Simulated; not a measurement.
# Pair distribution of 63SiO₂–22Al₂O₃–15ZnO (mol %) glass

A 63SiO₂–22Al₂O₃–15ZnO (mol %) glass at 2.54 g/cm³. The cell comes from a melt at 4000 K, run with the pair potential of Pedone and co-workers (2006) and cooled to 300 K at 20 K/ps. After that cell and atoms were relaxed with RPBE, which took the density from 2.93 to 2.54 g/cm³. g(r) compares the number of pairs at each distance with that of a uniform spread of atoms, here smoothed by 0.05 Å. Other pairs aren't drawn.

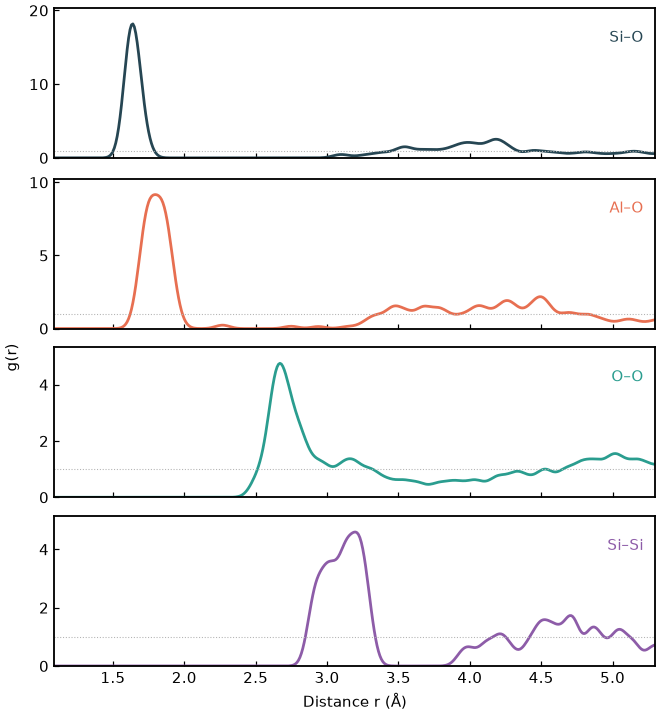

The Si–O bonds average 1.65 Å, with a spread of 0.03 Å, and no Si–O pair lies between 1.75 and 3.06 Å, so neighbours can be counted without a choice of cutoff: every Si atom has four. The first O–O peak is at 2.68 Å, 1.63 times the bond length; in a regular tetrahedron the edge is 1.63 times the distance from the centre to a corner. The Al–O bonds average 1.82 Å, with a spread of 0.10 Å. Any cutoff between 2.28 and 2.75 Å counts the same neighbours: 4.08 for each Al atom on average. Beyond 5.3 Å, half the width of the box, the cell's own copies would show.

Unless a measurement is named, the values are calculated.

Measured cost: 7.1 min on 4 threads of Arm Neoverse V1, shared host (cell relaxation, RPBE, Al12Zn4Si17O56, 89 atoms, k-mesh 1×1×1, cutoff 420 eV).
